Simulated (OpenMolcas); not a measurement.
# A workflow on AlNH3Cl (SMILES [NH2][AlH][Cl])

Wanted: a series of 19 runs (HF/ANO-RCC-MB, CASSCF(4,3)/ANO-RCC-VDZP, MC-PDFT[tPBE](4,3)/ANO-RCC-VDZP, CASPT2(4,3)/ANO-RCC-VDZP, CASPT2[IPEA 0](4,3)/ANO-RCC-VDZP, MRCI(4,3)/ANO-RCC-VDZP, CASPT2(3,3)/ANO-RCC-VDZP, MC-PDFT[ftLSDA](4,3)/ANO-RCC-VDZP, and more) of AlClH3N. 

The calculation is run with OpenMolcas 26.06.

1 further run of the same task is left out (set aside as unsound or not needed).

**1. Starting point**

The species is AlNH3Cl (6 atoms), meant as a singlet with charge 0. As SMILES, `[NH2][AlH][Cl]`. Geometry: relaxed at PBE0-D4/def2-TZVP.

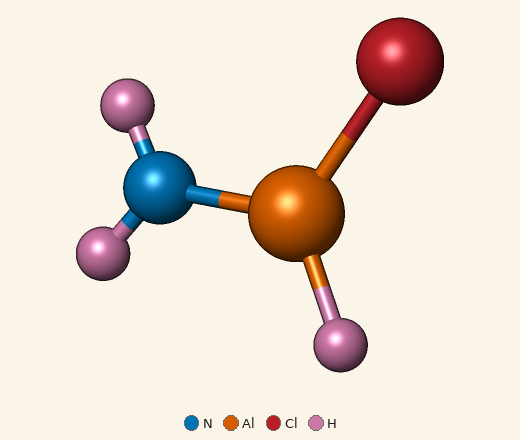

The structure, seen from a chosen angle (nitrogen blue, aluminium orange, chlorine red, hydrogen pink).

**2. A single-point energy at HF/ANO-RCC-MB (DKH2) (run 1)**

The input, step1.input:

```
* AlClH3N Hartree-Fock
&GATEWAY
COORD
6
bohr
N     -1.19260616     0.47413228    -1.35833514
Al     0.90253320    -0.13946179     1.14063869
Cl     2.67112788    -3.68780053     1.22000719
H     -2.14351634     2.10704463    -1.58510227
H     -1.61118049    -0.74663079    -2.75692144
H      1.45319939     1.87158475     3.25221866
BASIS
ANO-RCC-MB
GROUP
NoSym
&SEWARD
&SCF
PRORBITALS
1 2
```

Run with:

```bash
export MOLCAS_MEM=1860
pymolcas step1.input > step1.log
```

The program printed (excerpt; [...] marks lines left out):

```text
--- Start Module: gateway ---
[...]
--- Stop Module: gateway /rc=_RC_ALL_IS_WELL_ ---
--- Start Module: seward ---
[...]
      Basis functions           26
--- Stop Module: seward /rc=_RC_ALL_IS_WELL_ ---
[...]
--- Start Module: scf ---
[...]
       Convergence after   9 Iterations
[...]
::    Total SCF energy                               -759.4571694911
[...]
      Total spin, S                                     0.0000000000
[...]
      Total electronic charge=   40.000000
      Total            charge=   -0.000000
[...]
      Dipole Moment (debye):
      Origin of the operator (angstrom)=    0.6616   -0.8230    0.3573
                   X= -2.0217E+00               Y=  2.4027E+00               Z= -1.1974E+00           Total=  3.3606E+00
      Quadrupole Moment (debye*angstrom):
[...]
--- Stop Module: scf /rc=_RC_ALL_IS_WELL_ ---
[...]
```

It took 2.8 s on 1 thread of Arm Neoverse V1, shared host; peak memory 0.38 GiB.

**3. A single-point energy at CASSCF(4,3)/ANO-RCC-VDZP (DKH2) (run 2)**

The input, step2.input:

```
&GATEWAY
 Coord
 6
 bohr
 N     -1.19260616     0.47413228    -1.35833514
 Al     0.90253320    -0.13946179     1.14063869
 Cl     2.67112788    -3.68780053     1.22000719
 H     -2.14351634     2.10704463    -1.58510227
 H     -1.61118049    -0.74663079    -2.75692144
 H      1.45319939     1.87158475     3.25221866
 Basis=ANO-RCC-MB
 Group=NoSym

&SEWARD

&RASSCF
 FileOrb=$CurrDir/step1.ScfOrb
 Alter=1
 1 18 19
 Spin=1
 Nactel=4 0 0
 Inactive=18
 Ras2=3
 OrbListing=Nothing
>>> COPY $Project.RunFile RUNFIL1
>>> COPY $Project.RasOrb INPORB

&GATEWAY
 Coord
 6
 bohr
 N     -1.19260616     0.47413228    -1.35833514
 Al     0.90253320    -0.13946179     1.14063869
 Cl     2.67112788    -3.68780053     1.22000719
 H     -2.14351634     2.10704463    -1.58510227
 H     -1.61118049    -0.74663079    -2.75692144
 H      1.45319939     1.87158475     3.25221866
 Basis=ANO-RCC-VDZP
 Group=NoSym

&SEWARD
>>> COPY $Project.RunFile RUNFIL2

&EXPBAS

&RASSCF
 FileOrb=$Project.ExpOrb
 Spin=1
 Nactel=4 0 0
 Inactive=18
 Ras2=3
 OrbListing=Nothing
 OrbAppear=Compact
```

Run with:

```bash
export MOLCAS_MEM=1860
pymolcas step2.input > step2.log
```

The program printed (excerpt; [...] marks lines left out):

```text
--- Start Module: gateway ---
[...]
--- Stop Module: gateway /rc=_RC_ALL_IS_WELL_ ---
[...]
      Basis functions           26
[...]
      Number of active orbitals                  3
[...]
      Spin quantum number                      0.0
[...]
      Active orbitals                            3
[...]
      Number of CSFs                             6
[...]
      Number of root(s) required                 1
[...]
      Convergence after 10 iterations
[...]
      printout of CI-coefficients larger than  0.05 for root  1
      energy=    -759.463086
      conf/sym  111     Coeff  Weight
             1  220   0.99597 0.99197
             3  202  -0.08723 0.00761
      Natural orbitals and occupation numbers for root  1
      sym 1:   1.999149   1.984782   0.016069
      ************************************************************************************************************************
      *                                                    Final results                                                     *
[...]
::    RASSCF root number  1 Total energy:   -759.46308597
[...]
      Basis functions           65
[...]
--- Start Module: expbas ---
[...]
--- Stop Module: expbas /rc=_RC_ALL_IS_WELL_ ---
--- Start Module: rasscf ---
[...]
      Convergence after 85 iterations
[...]
      Natural orbitals and occupation numbers for root  1
      sym 1:   1.999880   1.980199   0.019920
      ************************************************************************************************************************
      *                                                    Final results                                                     *
[...]
::    RASSCF root number  1 Total energy:   -759.65711567
[...]
      Total electronic charge=   40.000000
      Total            charge=   -0.000000
[...]
      Dipole Moment (debye):
      Origin of the operator (angstrom)=    0.6616   -0.8230    0.3573
                   X= -1.4119E+00               Y=  1.6394E+00               Z= -9.9667E-01           Total=  2.3821E+00
      Quadrupole Moment (debye*angstrom):
[...]
--- Stop Module: rasscf /rc=_RC_ALL_IS_WELL_ ---
[...]
```

It took 21 s on 1 thread of Arm Neoverse V1, shared host; peak memory 0.42 GiB.

Runs 3 to 12 aren't shown in full; the table further down has their settings and results.

**4. A structure relaxation at CASSCF(4,3)/ANO-RCC-VDZP (DKH2) (run 13)**

The input, step13.inp:

```
&GATEWAY
Coord
6
bohr
N     -1.19260616     0.47413228    -1.35833514
Al     0.90253320    -0.13946179     1.14063869
Cl     2.67112788    -3.68780053     1.22000719
H     -2.14351634     2.10704463    -1.58510227
H     -1.61118049    -0.74663079    -2.75692144
H      1.45319939     1.87158475     3.25221866
Basis=ANO-RCC-VDZP
Group=NoSym
>>> COPY $CurrDir/step2.RasOrb $Project.RasOrb
>>> EXPORT MOLCAS_MAXITER=40
>>> Do While
&SEWARD
&RASSCF
FileOrb=$Project.RasOrb
Spin=1
Nactel=4 0 0
Inactive=18
Ras2=3
OrbListing=Nothing
OrbAppear=Compact
&SLAPAF
>>> EndDo
```

Run with:

```bash
export MOLCAS_MEM=1860
pymolcas step13.inp > step13.log
```

The program printed:

```text
--- Start Module: gateway ---

                                              &GATEWAY

                       available to each process: 1.9 GB of memory, 1 thread

++    Symmetry information:
      ---------------------

                    Character Table for C1

                             E
                    a        1  x, y, xy, Rz, z, xz, Ry, yz, Rx, I
--

++    Basis set information:
      ----------------------

      Basis set label: N.ANO-RCC...3S2P1D.

      Electronic valence basis set:
      ------------------
      Associated Effective Charge   7.000000 au
      Associated Actual Charge      7.000000 au
      Nuclear Model: Point charge

      Shell  nPrim  nBasis  Cartesian Spherical Contaminant
         s      14       3        X
         p       9       2        X
         d       4       1                 X

      Basis set label: AL.ANO-RCC...4S3P1D.

      Electronic valence basis set:
      ------------------
      Associated Effective Charge  13.000000 au
      Associated Actual Charge     13.000000 au
      Nuclear Model: Point charge

      Shell  nPrim  nBasis  Cartesian Spherical Contaminant
         s      17       4        X
         p      12       3        X
         d       5       1                 X

      Basis set label: CL.ANO-RCC...4S3P1D.

      Electronic valence basis set:
      ------------------
      Associated Effective Charge  17.000000 au
      Associated Actual Charge     17.000000 au
      Nuclear Model: Point charge

      Shell  nPrim  nBasis  Cartesian Spherical Contaminant
         s      17       4        X
         p      12       3        X
         d       5       1                 X

      Basis set label: H.ANO-RCC...2S1P.

      Electronic valence basis set:
      ------------------
      Associated Effective Charge   1.000000 au
      Associated Actual Charge      1.000000 au
      Nuclear Model: Point charge

      Shell  nPrim  nBasis  Cartesian Spherical Contaminant
         s       8       2        X
         p       4       1        X
--

++    Molecular structure info:
      -------------------------

                    ************************************************
                    **** Cartesian Coordinates / bohr, angstrom ****
                    ************************************************

     Center  Label                x              y              z                     x              y              z
        1      N1              -1.192606       0.474132      -1.358335             -0.631100       0.250900      -0.718800
        2      AL2              0.902533      -0.139462       1.140639              0.477600      -0.073800       0.603600
        3      CL3              2.671128      -3.687801       1.220007              1.413500      -1.951500       0.645600
        4      H4              -2.143516       2.107045      -1.585102             -1.134300       1.115000      -0.838800
        5      H5              -1.611180      -0.746631      -2.756921             -0.852600      -0.395100      -1.458900
        6      H6               1.453199       1.871585       3.252219              0.769000       0.990400       1.721000

                    ***************************************
                    *    InterNuclear Distances / bohr    *
                    ***************************************

               1 N1            2 AL2           3 CL3           4 H4            5 H5            6 H6
    1 N1       0.000000
    2 AL2      3.318279        0.000000
    3 CL3      6.236824        3.965468        0.000000
    4 H4       1.903170        4.664212        8.039258        0.000000
    5 H5       1.903027        4.677434        6.542523        3.130496        0.000000
    6 H6       5.496396        2.967543        6.043178        6.032535        7.235692        0.000000

                    *******************************************
                    *    InterNuclear Distances / angstrom    *
                    *******************************************

               1 N1            2 AL2           3 CL3           4 H4            5 H5            6 H6
    1 N1       0.000000
    2 AL2      1.755958        0.000000
    3 CL3      3.300385        2.098435        0.000000
    4 H4       1.007114        2.468195        4.254192        0.000000
    5 H5       1.007038        2.475191        3.462154        1.656587        0.000000
    6 H6       2.908567        1.570356        3.197912        3.192280        3.828963        0.000000

                    **************************************
                    *    Valence Bond Angles / degree    *
                    **************************************
                          Atom centers                 Phi
                      4 H4       1 N1       5 H5       110.67
--

            Nuclear Potential Energy            128.96191290 au

--- Stop Module: gateway /rc=_RC_ALL_IS_WELL_ ---

>>> COPY step2.RasOrb step13.RasOrb

>>> EXPORT MOLCAS_MAXITER = 40

--- Start Module: seward ---

                                              &SEWARD

                       available to each process: 1.9 GB of memory, 1 thread

[... 52 lines left out ...]
      Nuclear repulsion energy =  128.96191290
[... 77 lines left out ...]
      Convergence after  4 iterations
[... 10 lines left out ...]
      printout of CI-coefficients larger than  0.05 for root  1
[... 1 line left out ...]
      conf/sym  111     Coeff  Weight
[... 7 lines left out ...]
      *                                                    Final results                                                     *
[... 6 lines left out ...]
      RASSCF energy for state  1                   -759.65711567
[... 12 lines left out ...]
::    RASSCF root number  1 Total energy:   -759.65711567
[... 29 lines left out ...]
      Dipole Moment (debye):
[... 58 lines left out ...]
      Spin density orbitals for root   1 are written to the SPDORB.1 file
[... 81 lines left out ...]
 Convergence criterion on gradient/para.<=: 3.0E-04
[... 1 line left out ...]
 Convergence criterion on energy change <=: 0.0E+00
[... 34 lines left out ...]
Iter      Energy       Change     Norm      Max    Element    Max     Element     Final Energy Update Update   Index
[... 11 lines left out ...]
 Convergence not reached yet!
[... 99 lines left out ...]
       +  Value      Threshold Converged? +  Value      Threshold Converged? +
[... 65 lines left out ...]
Iter      Energy       Change     Norm      Max    Element    Max     Element     Final Energy Update Update   Index
[... 13 lines left out ...]
 Convergence not reached yet!
[... 66 lines left out ...]
       +  Value      Threshold Converged? +  Value      Threshold Converged? +
[... 65 lines left out ...]
Iter      Energy       Change     Norm      Max    Element    Max     Element     Final Energy Update Update   Index
[... 15 lines left out ...]
 Convergence not reached yet!
[... 68 lines left out ...]
       +  Value      Threshold Converged? +  Value      Threshold Converged? +
[... 65 lines left out ...]
Iter      Energy       Change     Norm      Max    Element    Max     Element     Final Energy Update Update   Index
[... 17 lines left out ...]
 Convergence not reached yet!
[... 67 lines left out ...]
       +  Value      Threshold Converged? +  Value      Threshold Converged? +
[... 14 lines left out ...]
  Geometrical information of the final structure
[... 6 lines left out ...]
 * Nuclear coordinates of the final structure / bohr     *
[... 109 lines left out ...]
      Nuclear repulsion energy =  128.08543257
[... 59 lines left out ...]
      File JOBOLD not found -- use JOBIPH.
      The MO-coefficients are taken from the file:
      JOBIPH
      Title:(No title given)

      Total molecular charge    0.00

      ************************************************************************************************************************
      *                                            Wave function control section                                             *
      ************************************************************************************************************************

                                         RASSCF iterations: Energy and convergence statistics
                                         ----------------------------------------------------

          iter iter root      energy       change     param      element    value   shift minimum  type update hh:mm:ss
 Nr of preliminary CI iterations:   1
        1   1    7    1  -759.65756606    0.00E+00  -7.14E-05   20  65 1  2.11E-04*  0.00   0.00    SX    NO    0:00:00
        2   1    6    1  -759.65756617   -1.16E-07*  4.44E-05   20  40 1  4.99E-05   0.00   0.00    SX    NO    0:00:00
        3   1    5    1  -759.65756618   -1.07E-08*  4.38E-05   20  40 1  1.65E-05   0.00   0.00    SX    NO    0:00:00
        4   1    5    1  -759.65756618   -1.95E-09   4.54E-05   20  27 1  6.94E-06   0.00   0.00    SX    NO    0:00:00
      Convergence after  4 iterations
        5   1    5    1  -759.65756618   -6.81E-10   4.54E-05   20  27 1  3.42E-06   0.00   0.00    SX    NO    0:00:00

      ************************************************************************************************************************
                                                      Wave function printout:
                       occupation of active orbitals, and spin coupling of open shells (u,d: Spin up or down)
      ************************************************************************************************************************

      Note: transformation to natural orbitals
      has been made, which may change the order of the CSFs.

      printout of CI-coefficients larger than  0.05 for root  1
      energy=    -759.657566
      conf/sym  111     Coeff  Weight
             1  220   0.99494 0.98991
             3  202  -0.10015 0.01003

      Natural orbitals and occupation numbers for root  1
      sym 1:   1.999882   1.979938   0.020180

      ************************************************************************************************************************
      *                                                    Final results                                                     *
      ************************************************************************************************************************

++    Final optimization conditions:
      ------------------------------

      Average CI energy                            -759.65756618
      RASSCF energy for state  1                   -759.65756618
      Super-CI energy                                -0.00000000
      RASSCF energy change                           -0.00000000
      Max change in MO coefficients              -2.908E-05
      Max non-diagonal density matrix element     4.542E-05
      Maximum BLB matrix element                  3.421E-06
      (orbital pair  20,  27 in symmetry   1)
      Norm of electronic gradient            8.998E-06
--

      Final state energy(ies):
      ------------------------

::    RASSCF root number  1 Total energy:   -759.65756618
      Von Neumann Entropy (Root   1) =  0.08139

      Mulliken population analysis for root number:  1
      -----------------------------------------------

++    Molecular charges:
      ------------------

      Mulliken charges per centre
      ---------------------------

                N1      AL2     CL3     H4      H5      H6
      Total    7.3477 12.2438 17.4036  0.9808  0.9858  1.0384

      N-E     -0.3477  0.7562 -0.4036  0.0192  0.0142 -0.0384

      Total electronic charge=   40.000000

      Total            charge=   -0.000000
--

      Expectation values of various properties for root number:  1
      -----------------------------------------------------------

++    Molecular properties:
      ---------------------

      Charge (e):
                      =   -0.0000
      Dipole Moment (debye):
      Origin of the operator (angstrom)=    0.6607   -0.8233    0.3599
                   X= -1.5369E+00               Y=  1.7746E+00               Z= -9.2256E-01           Total=  2.5224E+00
      Quadrupole Moment (debye*angstrom):
      Origin of the operator (angstrom)=    0.6607   -0.8233    0.3599
                  XX= -3.1759E+01              XY= -1.8749E-01              XZ=  4.9761E-01              YY= -3.3198E+01
                  YZ= -1.0000E+00              ZZ= -3.1917E+01
      In traceless form (debye*angstrom)
                  XX=  7.9814E-01              XY= -2.8124E-01              XZ=  7.4642E-01              YY= -1.3598E+00
                  YZ= -1.5000E+00              ZZ=  5.6169E-01
--

      LoProp population analysis for root number:  1
      -----------------------------------------------

++    LoProp analysis:
      ----------------

++    Static properties:
      ------------------

      LoProp Charges per center

                   N1       AL2      CL3      H4       H5       H6
      Nuclear      7.0000  13.0000  17.0000   1.0000   1.0000   1.0000
      Electronic  -7.7504 -12.1711 -17.3796  -0.7665  -0.7667  -1.1656

      Total       -0.7504   0.8289  -0.3796   0.2335   0.2333  -0.1656
--

      Natural Bond Order analysis for root number:  1

++    Natural Bond Order analysis
      ---------------------------
      Based on LoProp computed density
      -------------------------------------------------------------------------------------
      Atom A       Atom B       Bond Order
        AL2          H6             0.808
      -------------------------------------------------------------------------------------
      NBO located      1.616 electrons involved in    1 bonds.
      NBO located      0.994 non-bonded electrons on atom N1
      NBO located      0.966 non-bonded electrons on atom AL2
      NBO located      1.000 non-bonded electrons on atom AL2
      NBO located      1.000 non-bonded electrons on atom AL2
      NBO located      0.998 non-bonded electrons on atom AL2
      NBO located      0.998 non-bonded electrons on atom AL2
      NBO located      0.992 non-bonded electrons on atom CL3
      NBO located      0.999 non-bonded electrons on atom CL3
      NBO located      1.000 non-bonded electrons on atom CL3
      NBO located      1.000 non-bonded electrons on atom CL3
      NBO located      1.000 non-bonded electrons on atom CL3
      NBO located      1.000 non-bonded electrons on atom CL3
      The remaining    8.369 electrons are to be considered as diffuse
--

--

      Average orbitals are written to the RASORB file
      Natural orbitals for root   1 are written to the RASORB.1 file
      Spin density orbitals for root   1 are written to the SPDORB.1 file

--- Stop Module: last_energy /rc=_RC_ALL_IS_WELL_ ---
--- Module last_energy spent 5 seconds ---

>>> END DO

.##################.
.# Happy landing! #.
.##################.

    Timing: Wall=206.52 User=196.28 System=8.57
```

Wall time 3.5 min (1 thread of Arm Neoverse V1, shared host); peak memory 0.42 GiB.

The path in brief:

```tsv
step	energy from the first frame kept (eV)	largest force (eV/Å)
0	0.0000	0.7049
1	0.0007	0.3807
2	-0.0075	0.3379
3	-0.0113	0.1572
4	-0.0119	0.0991
5	-0.0122	0.0286
6	-0.0123	0.0130
7	-0.0123	0.0079
```

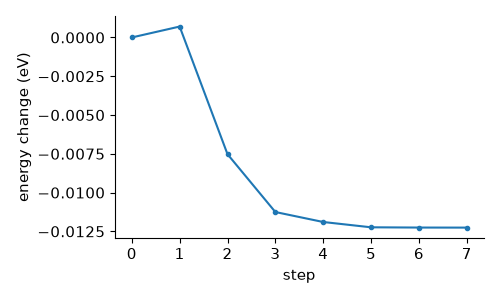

Energy along the run.

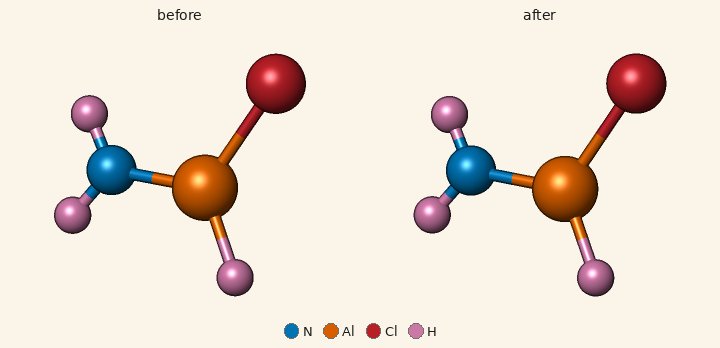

Before and after, at one scale.

After the run. Bond lengths: N1–Al2 1.764 Å, Al2–Cl3 2.125 Å, N1–H4 0.998 Å, N1–H5 0.998 Å, Al2–H6 1.562 Å. Angles: N1–Al2–Cl3 117.1°, N1–Al2–H6 122.9°, Cl3–Al2–H6 119.9°, Al2–N1–H4 124.5°, Al2–N1–H5 124.9°, H4–N1–H5 110.6°.

Runs 14 to 18 aren't shown in full; the table further down has their settings and results.

(Part 1 of 2 ends here.)
